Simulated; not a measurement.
## Electronic structure of C2H2FMg (SMILES [CH-]=[CH][Mg][F]) (charge −1) in real space

The calculation's input:

```
basis:
  gaussian: {orbitals: def2-TZVPD}
crystal:
  periodic: [false, false, false]
  atoms:
    - {symbol: C, position_ang: [1.762541, -0.276433, 0.806680]}
    - {symbol: C, position_ang: [1.408945, 0.674129, -0.024649]}
    - {symbol: F, position_ang: [-2.139695, -0.442063, 0.260731]}
    - {symbol: Mg, position_ang: [-0.757675, 0.606046, -0.346731]}
    - {symbol: H, position_ang: [1.069264, -0.994380, 1.267632]}
    - {symbol: H, position_ang: [2.054729, 1.410051, -0.508484]}
total_charge: -1
magnetization: {spin_polarized: false}
hamiltonian: {xc: pbe0}
output: {forces: true, orbitals: {seedname: orbitals}}
```

Launched as:

```sh
dft run input.yaml --threads 1 --pin off --max-ram 2610MiB --events-out events.jsonl --progress --plain --runs-dir runs
```

Geometry: B3LYP-D3(BJ)/def2-SVPD; the highest occupied orbital lies above zero, a sign that basis and functional describe the outermost electron poorly.

Theory: isolated molecule in a Gaussian basis; Kohn-Sham density functional theory, functional PBE0.

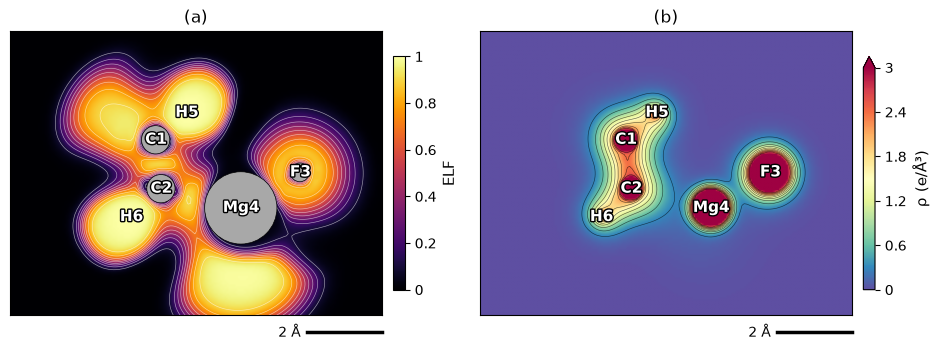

Figure 1. (a) ELF; (b) total electron density on the molecular plane. Grey discs cover the atomic cores in the ELF map.

Q: What do the fields say about this system?

A: Atoms in the plane: C, F, Mg and H.
C–C (1.31 Å): ρ is about 2.4 e/Å³ halfway; the ELF peaks at about 0.90 between the atoms (a multiple bond).
Mg–F (1.84 Å): ρ at the midpoint is about 0.51 e/Å³; the ELF peaks at about 0.85 in the valence shell of F, 0.6 Å from its nucleus, and is about 0.20 at the midpoint: an ionic contact with no shared pair.
C–Mg (2.19 Å): the density is about 0.35 e/Å³ at the midpoint; the ELF peaks at about 0.90 in the valence shell of C, 0.7 Å from its nucleus, and is about 0.65 at the midpoint.
C–H (1.09 Å): ρ is about 2 e/Å³ halfway; the ELF climbs to about 1 towards the hydrogen, as it does in any bond to H (a covalent bond by its length).
The ELF also peaks beside C1, away from the bonds: lone-pair regions.

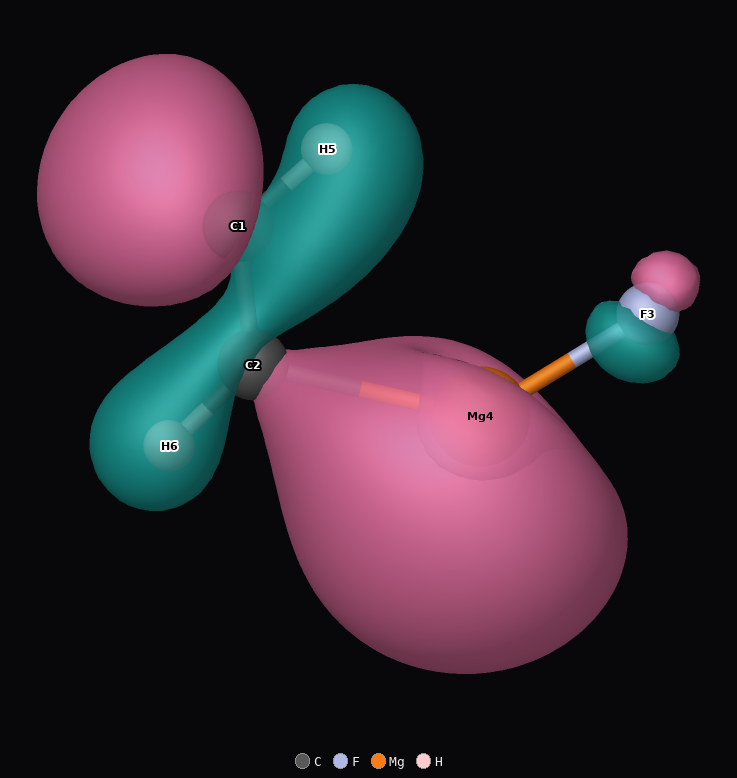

Figure 2. The HOMO at ±0.08 Å⁻³ᐟ² (teal and pink are the two phases), seen across its widest extent.

Q: Where does this orbital lie, and at what energy?

A: Its weight (Hirshfeld) is mainly on Mg4 (about 45 %), C1 (about 35 %) and C2 (about 10 %). Its energy is 0.25 eV.

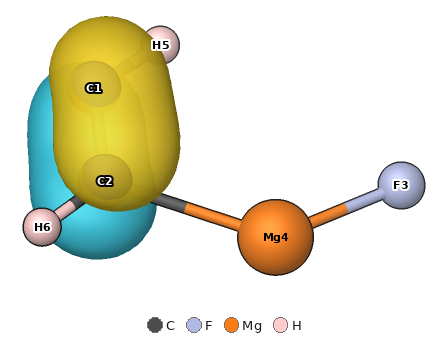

Figure 3. The HOMO−1 at ±0.2 Å⁻³ᐟ² (yellow and cyan are the two phases), seen at a tilt.

Q: Describe this orbital and give its energy.

A: It lies mainly on C2 (about 45 %) and C1 (about 40 %); it changes sign across the molecular plane (π type); π-bonding across C1–C2. Its energy is −2.97 eV.

Cost: the run behind this (6 atoms in its input) took 13 s (wall time) on one thread of AMD EPYC (Zen 3). The host was shared, and the program was a development build.
